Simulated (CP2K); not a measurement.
# AM1 run of BN2H3O (SMILES NBN=O)

What is the vertical singlet–triplet gap of BN2H3O at AM1? 

The results are computed with CP2K 2026.2.

## 1. The structure to begin with

BN2H3O: 7 atoms, total charge 0, spin state singlet. SMILES: `NBN=O`. Geometry: relaxed at GFN2-xTB. This is one conformer, not always the lowest.

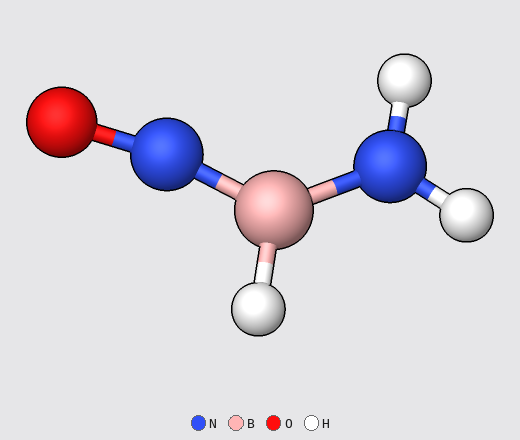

The structure, seen from a chosen angle (nitrogen blue, boron pink, oxygen red, hydrogen white).

## 2. Energy and gradient at AM1

The input, qs.inp:

```
&GLOBAL
  PROJECT qs
  RUN_TYPE ENERGY_FORCE
  PRINT_LEVEL MEDIUM
&END GLOBAL

&FORCE_EVAL
  METHOD QS
  &DFT
    CHARGE 0
    MULTIPLICITY 1
    &QS
      METHOD AM1
      EPS_DEFAULT 1.0E-10
      &SE
        &COULOMB
          CUTOFF [angstrom] 50
          RC_RANGE [angstrom] 0
        &END COULOMB
        &EXCHANGE
          CUTOFF [angstrom] 50
          RC_RANGE [angstrom] 0
        &END EXCHANGE
      &END SE
    &END QS
    &POISSON
      PERIODIC NONE
      POISSON_SOLVER ANALYTIC
    &END POISSON
    &SCF
      SCF_GUESS ATOMIC
      EPS_SCF 1.0E-06
      MAX_SCF 150
      ADDED_MOS 4
      &DIAGONALIZATION
        ALGORITHM STANDARD
      &END DIAGONALIZATION
      &MIXING
        METHOD DIRECT_P_MIXING
        ALPHA 0.4
      &END MIXING
    &END SCF
    &PRINT
      &MOMENTS
        PERIODIC F
        REFERENCE COM
        MAX_MOMENT 1
      &END MOMENTS
      &MO ON
        ENERGIES T
        OCCUPATION_NUMBERS T
        NDIGITS 6
        &EACH
          QS_SCF 0
        &END EACH
        ADD_LAST NUMERIC
      &END MO
      &HIRSHFELD OFF
      &END HIRSHFELD
    &END PRINT
  &END DFT
  &SUBSYS
    &CELL
      ABC [angstrom] 12.6 13.3 12.5
      PERIODIC NONE
    &END CELL
    &COORD
      N     -0.784880     0.812420    -0.165400
      B      0.263760    -0.125890    -0.272270
      N      0.680290    -1.001610     0.632390
      O      1.269260    -1.825240     1.286200
      H     -1.026970     1.440160    -0.906780
      H     -1.286590     0.975180     0.686960
      H      0.885130    -0.275010    -1.261110
    &END COORD
    &TOPOLOGY
      &CENTER_COORDINATES
      &END CENTER_COORDINATES
    &END TOPOLOGY
  &END SUBSYS
  &PRINT
    &FORCES ON
    &END FORCES
  &END PRINT
&END FORCE_EVAL
```

Started as:

```sh
$ OMP_NUM_THREADS=1 cp2k.psmp -i qs.inp > qs.out 2>&1
```

The program printed (excerpt; [...] marks lines left out):

```text
CP2K| version string:                                       CP2K version 2026.2
[...]
 GLOBAL| Method name                                                        CP2K
[...]
 GLOBAL| Run type                                                   ENERGY_FORCE
[...]
                             - Atoms:                                          7
[...]
                             - Spherical basis functions:                     19
[...]
 Number of electrons:                                                         22
[...]
     1 P_Mix/Diag. 0.40E+00    0.0     0.68748508       -24.9913945602 -2.50E+01
[...]
    21 DIIS/Diag.  0.37E-06    0.0     0.00000095       -31.0188980250 -7.98E-12
  *** SCF run converged in    21 steps ***
  Core-core repulsion energy [eV]:                           1245.45562013208405
  Core Hamiltonian energy [eV]:                             -1369.02858592795064
  Two-electron integral energy [eV]:                        -1440.98835033707269
  Electronic energy [eV]:                                   -2089.52276109648665
  Total energy [eV]:                                         -844.06714096440282
  Atomic reference energy [eV]:                               843.86713888066834
  Heat of formation [kcal/mol]:                                -4.61215798386031
[...]
 SE_DIPOLE| Moment [Debye]          1.34267926      -2.19653010       1.12099310
 SE_DIPOLE| Derivative [a.u.]       0.00000000       0.00000000       0.00000000
 ENERGY| Total FORCE_EVAL ( QS ) energy [hartree]            -31.018898024956599
 FORCES| Atomic forces [hartree/bohr]
 FORCES|   Atom     x               y               z               |f|
 FORCES|      1  2.97351917E-03 -3.52349957E-03  7.08957054E-03   8.45688335E-03
 FORCES|      2 -3.99359663E-02  4.30594103E-02  2.87775299E-03   5.87986027E-02
 FORCES|      3  6.15681553E-02 -1.01814628E-01  7.89108426E-02   1.42771766E-01
 FORCES|      4 -5.89204283E-02  8.71239931E-02 -6.45007306E-02   1.23379704E-01
 FORCES|      5  1.26499583E-02 -1.66311494E-02  7.69637484E-03   2.22677067E-02
 FORCES|      6  1.18024617E-02 -6.94532691E-03 -1.24404280E-02   1.85013491E-02
 FORCES|      7  9.86230013E-03 -1.26879950E-03 -1.96333824E-02   2.20078286E-02
 FORCES| Sum     2.77555756E-16 -6.17561557E-16 -4.44089210E-16
 FORCES| Total atomic force                                       8.09712728E-16
[...]
```

Run time: 0.47 s. Hardware: 1 thread of Arm Neoverse N1, shared host; peak memory 0.14 GiB.

## 3. The triplet, same level

Edit qs.inp of step 2 so:

```diff
@@ -1,3 +1,3 @@
 &GLOBAL
-  PROJECT qs
+  PROJECT_NAME qs
   RUN_TYPE ENERGY_FORCE
@@ -7,6 +7,7 @@
 &FORCE_EVAL
-  METHOD QS
+  METHOD Quickstep
   &DFT
     CHARGE 0
-    MULTIPLICITY 1
+    MULTIPLICITY 3
+    LSD T
     &QS
@@ -32,11 +33,11 @@
       EPS_SCF 1.0E-06
-      MAX_SCF 150
-      ADDED_MOS 4
-      &DIAGONALIZATION
-        ALGORITHM STANDARD
-      &END DIAGONALIZATION
-      &MIXING
-        METHOD DIRECT_P_MIXING
-        ALPHA 0.4
-      &END MIXING
+      MAX_SCF 50
+      &OT ON
+        MINIMIZER DIIS
+        PRECONDITIONER FULL_ALL
+      &END OT
+      &OUTER_SCF
+        EPS_SCF 1.0E-06
+        MAX_SCF 10
+      &END OUTER_SCF
     &END SCF
@@ -48,11 +49,7 @@
       &END MOMENTS
-      &MO ON
-        ENERGIES T
-        OCCUPATION_NUMBERS T
-        NDIGITS 6
-        &EACH
-          QS_SCF 0
-        &END EACH
-        ADD_LAST NUMERIC
-      &END MO
+      &MO_CUBES
+        NLUMO 5
+        NHOMO -1
+        WRITE_CUBE F
+      &END MO_CUBES
       &HIRSHFELD OFF
```

Started as:

```sh
$ OMP_NUM_THREADS=1 cp2k.psmp qs.inp > qs.out
```

The program printed (excerpt; [...] marks lines left out):

```text
CP2K| version string:                                       CP2K version 2026.2
[...]
 GLOBAL| Method name                                                        CP2K
[...]
 GLOBAL| Run type                                                   ENERGY_FORCE
[...]
                             - Atoms:                                          7
[...]
                             - Spherical basis functions:                     19
[...]
 Number of electrons:                                                         12
[...]
     1 OT DIIS     0.15E+00    0.0     0.22804153       -26.5085226577 -2.65E+01
[...]
    17 OT DIIS     0.15E+00    0.0     0.00000083       -31.0337642889 -1.78E-09
  *** SCF run converged in    17 steps ***
  Core-core repulsion energy [eV]:                           1245.45562013208405
  Core Hamiltonian energy [eV]:                             -1368.57088525182598
  Two-electron integral energy [eV]:                        -1442.71281491964010
  Electronic energy [eV]:                                   -2089.92729271164626
  Total energy [eV]:                                         -844.47167257956210
  Atomic reference energy [eV]:                               843.86713888066834
  Heat of formation [kcal/mol]:                               -13.94087938386824
[...]
 SE_DIPOLE| Moment [Debye]          1.73892613      -2.57637927       1.19569343
 SE_DIPOLE| Derivative [a.u.]       0.00000000       0.00000000       0.00000000
[...]
 ENERGY| Total FORCE_EVAL ( QS ) energy [hartree]            -31.033764288969810
 FORCES| Atomic forces [hartree/bohr]
 FORCES|   Atom     x               y               z               |f|
 FORCES|      1  1.44300567E-02 -1.30533046E-02  8.77670963E-03   2.13458645E-02
 FORCES|      2 -5.21362613E-02  6.97056820E-02 -3.90551108E-02   9.54063600E-02
 FORCES|      3  6.37878144E-02 -1.22763831E-01  1.29065659E-01   1.89203034E-01
 FORCES|      4 -5.50059562E-02  8.26362060E-02 -6.88058263E-02   1.20783440E-01
 FORCES|      5  1.17629123E-02 -1.55148105E-02  7.15241107E-03   2.07420451E-02
 FORCES|      6  9.85206900E-03 -6.57990639E-03 -1.16111137E-02   1.65884415E-02
 FORCES|      7  7.30936510E-03  5.56996482E-03 -2.55227291E-02   2.71267585E-02
 FORCES| Sum    -4.71844785E-16 -6.10622664E-16 -6.10622664E-16
 FORCES| Total atomic force                                       9.84051612E-16
[...]
```

It took 1.9 s on 1 thread of Arm Neoverse N1, shared host; peak memory 0.14 GiB.

## 4. Outcome

Level: AM1.

| quantity | value |
| --- | --- |
| singlet: total energy | -31.01890 Eh |
| singlet: dipole moment | 2.81 D |
| singlet: HOMO energy | -8.96 eV |
| singlet: LUMO energy | -0.02 eV |
| singlet: HOMO–LUMO gap | 8.94 eV |
| singlet: heat of formation at this unrelaxed shape | -4.6 kcal/mol |
| singlet: largest force on an atom | 7.342 eV/Å |
| triplet: total energy | -31.03376 Eh |
| triplet: dipole moment | 3.33 D |
| triplet: heat of formation at this unrelaxed shape | -13.9 kcal/mol |
| triplet: largest force on an atom | 9.729 eV/Å |
| vertical energy of the triplet above the singlet | -0.405 eV |

At this shape the triplet lies 0.40 eV (39.0 kJ/mol) below the singlet. The largest force (singlet) is 7.34 eV/Å: the shape isn't a stationary point for this species at this level. Mulliken charges (triplet) run from -0.43 on N1 to +0.27 on B2.
